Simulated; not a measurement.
## Te2Pt monolayer (1T): energy less the reference against strain, fitted and tested on a withheld row

System: Te2Pt monolayer (1T), 1 Pt and 2 Te in the cell.

Method: DFT LDA, scalar-relativistic, plane waves, PAW; PAW set soft_1. Settings shared by all rows: cutoff 420 eV. The width is clamped, so the contraction across the strain that a free sheet shows is left out. Spin-orbit coupling is left out, which can matter for the heavy elements here. The starting cell was built on a prototype and not taken from a measurement. The PAW files were made for PBE; the program adapts parts of them to the functional of the run, but their partial waves stay those of PBE, an approximation that was not tested in this session. Only the zone centre was solved, so an instability at another wavevector cannot show here.

Energies are extrapolated to zero smearing, and E0 is that at rest; the cell is clamped and the atoms are relaxed.

Results; the value marked ? is withheld:

| strain (%) | energy less the reference (meV/atom) |
| --- | --- |
| -3 | 9.00 |
| -2 | ? |
| -1 | 0.99 |
| 0 | 0.00 |
| 1 | 0.99 |
| 2 | 3.92 |
| 3 | 8.76 |
| 4 | 15.47 |
| 5 | 24.00 |

**Question.** What energy less the reference should the row at strain = -2 % hold? Fit a suitable law to the other rows.

**Law.** Counted from rest, the energy starts with the square of the strain, and a cubic term holds the first anharmonic part. In symbols, E = c2 x² + c3 x³, x in %, with energy less the reference in meV/atom.

**Fit.** Least squares on 7 rows gives c2 = 0.98613 and c3 = -0.005086.

| strain (%) | computed | fit | computed − fit |
| --- | --- | --- | --- |
| -3 | 9.00 | 9.012 | -0.012 |
| -1 | 0.99 | 0.991 | -0.001 |
| 1 | 0.99 | 0.981 | 0.009 |
| 2 | 3.92 | 3.904 | 0.016 |
| 3 | 8.76 | 8.738 | 0.022 |
| 4 | 15.47 | 15.453 | 0.017 |
| 5 | 24.00 | 24.017 | -0.017 |

The cubic term is negative, so stretching costs less than compression of the same size.

**Prediction.** At strain = -2 % the law predicts 3.985 meV/atom. The computed value is 3.98 meV/atom, within one unit of its last digit of the prediction. The row lies between fitted rows, so this is an interpolation. The miss is of the size of the rounding of the printed values.

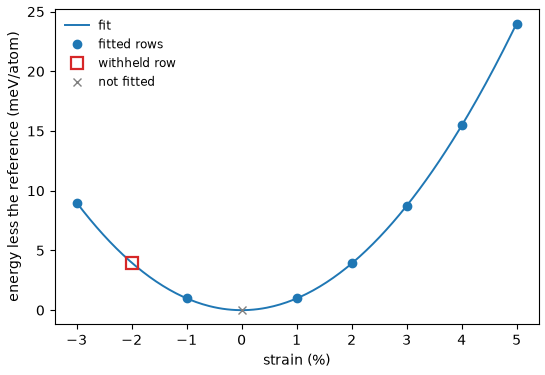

The rows, the fitted law and the withheld row.

Measured cost of this study's runs, whether or not they are used above (LDA, Te2Pt, 3 atoms, cutoff 420 eV), all on 4 threads of Arm Neoverse V2, shared host:

| run | k-mesh | runs | wall time |
| --- | --- | --- | --- |
| cell relaxation | 6×6×1 | 1 | 9.1 s |
| cell relaxation | 9×9×1 | 2 | 7.8 to 15 s each |
| DFPT phonons | 9×9×1 | 9 | 67 s to 1.9 min each |
| relaxation of atoms | 9×9×1 | 8 | 26 to 30 s each |

[Hosts, paths, dates, database ids (printed as entryN), source tags and the programs' standing remarks are cut or masked in the printed files.]
